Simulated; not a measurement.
# Relaxation around Sn on the K site in KBr

Sn on the K site in KBr, a crystal with space group Fm3̄m: charge state +2, in a supercell of 64 atoms whose total spin moment was set to 1 μB. The atoms were relaxed with LDA.

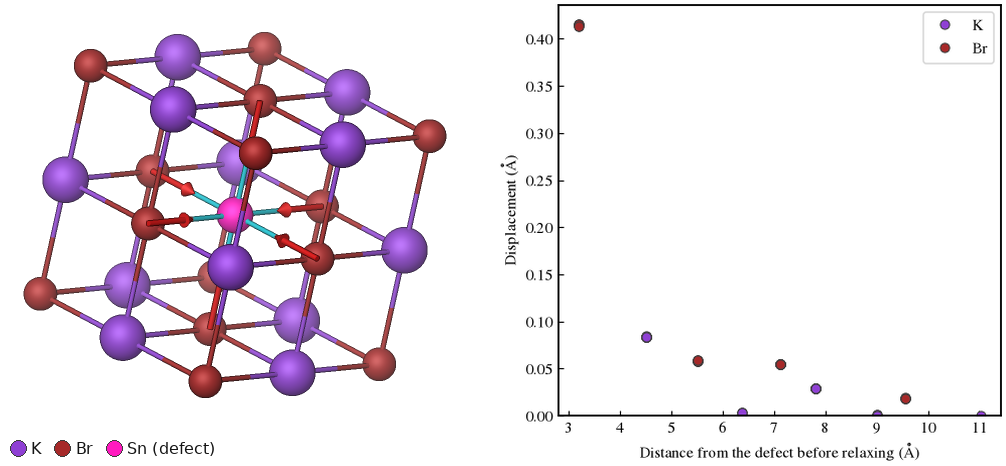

Left: the surroundings of the defect before relaxing, with arrows 4 times as long as the displacements. Right: how far each other atom moves.

The nearest neighbours of the Sn atom are six Br. Their distance from it shrinks from 3.19 to 2.77 Å on average. The largest displacement of another atom is 0.42 Å; beyond 6.4 Å, half the shortest distance between a defect and its periodic image, no atom moves by more than 0.06 Å.

Run time: 2.8 min on 4 threads of Arm Neoverse V2, shared host (relaxation of atoms, LDA, spin-polarised, K31SnBr32, 64 atoms, charge +2, k-mesh 1×1×1, cutoff 420 eV).
